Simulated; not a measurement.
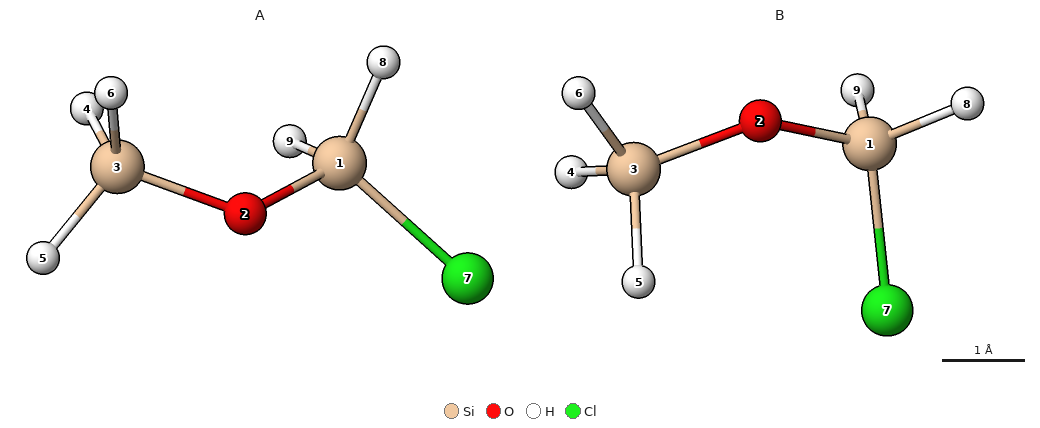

Two geometries of Si$_{2}$H$_{5}$OCl, drawn at one scale. One is the start of a relaxation, the other its converged end. A ball-and-stick model, seen at a tilt.

Theory: RKS PBE-D4/def2-SVP. Set-up: no spin polarisation; force threshold 0.02 eV/Å; at most 40 steps.

Question: Which geometry has the lower energy?

Answer: Structure B is the relaxed one. The run prepares the start of a later molecular dynamics calculation, from a guessed geometry. The atom that moves furthest after the best rigid fit is Cl7 (1.30 Å). Largest moves by element: Cl 1.30 Å, O 1.15 Å, H 1.04 Å, Si 0.27 Å. Some distances before and after: Si1–Cl7 2.130 → 2.083 Å, Si3–H4 1.460 → 1.506 Å, Si1–H8 1.459 → 1.495 Å, Si1–O2 1.680 → 1.660 Å. Among the angles between lasting bonds that change: Si1–O2–Si3 125.0° → 140.5°, H8–Si1–H9 109.5° → 112.2°, O2–Si3–H6 109.5° → 107.0°. Among other motions, groups turn about Si1–O2 by about 125°, O2–Si3 by about 75°. After 21 accepted moves (24 points after the start) the energy has fallen by 0.244 eV. The largest force component goes from 1.4 to 0.013 eV/Å. The line search rejected the trial steps at points 7, 13, 19 of the run, counted from 0. The forces were under the threshold at step 12 (counted from 0), but the run went on from there. The run took 30 s on 1 thread of AMD EPYC 9R45 96-Core Processor (Zen 5), with other jobs on the host, peak memory 0.15 GiB.
